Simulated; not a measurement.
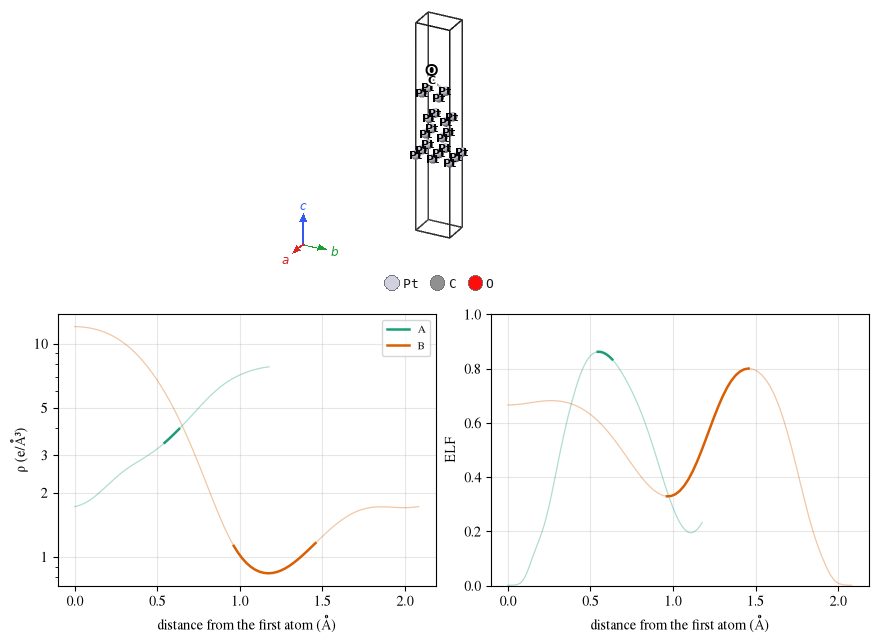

*Pt₁₆CO (slab). Valence pseudo-density and electron localisation function along straight lines between neighbouring atoms. Thin, pale parts lie inside the atomic spheres. The structure is drawn too.*

All numbers below come from DFT LDA, scalar-relativistic, plane waves, PAW.

In a PAW calculation such maps are meaningful between the atoms, not at the nuclei.

> Which curve belongs to which contact (C–O and Pt–C)? The first atom named is at distance zero.

Curve A: C–O (1.18 Å): the density is about 3.7 e/Å³ at the midpoint; the ELF peaks at about 0.85 between the atoms. Curve B: Pt–C (2.08 Å): ρ at the midpoint is about 0.93 e/Å³, with its minimum of 0.84 e/Å³ about 1.2 Å from Pt; the ELF peaks at about 0.80 in the valence shell of C, 0.6 Å from its nucleus, and is about 0.35 at the midpoint.

The LDA relaxation behind this (18 atoms in its input) took 6.2 min (wall time) on 8 threads of Arm Neoverse V2, with a peak memory of 5 GiB. The host was shared, and the program was a development build.
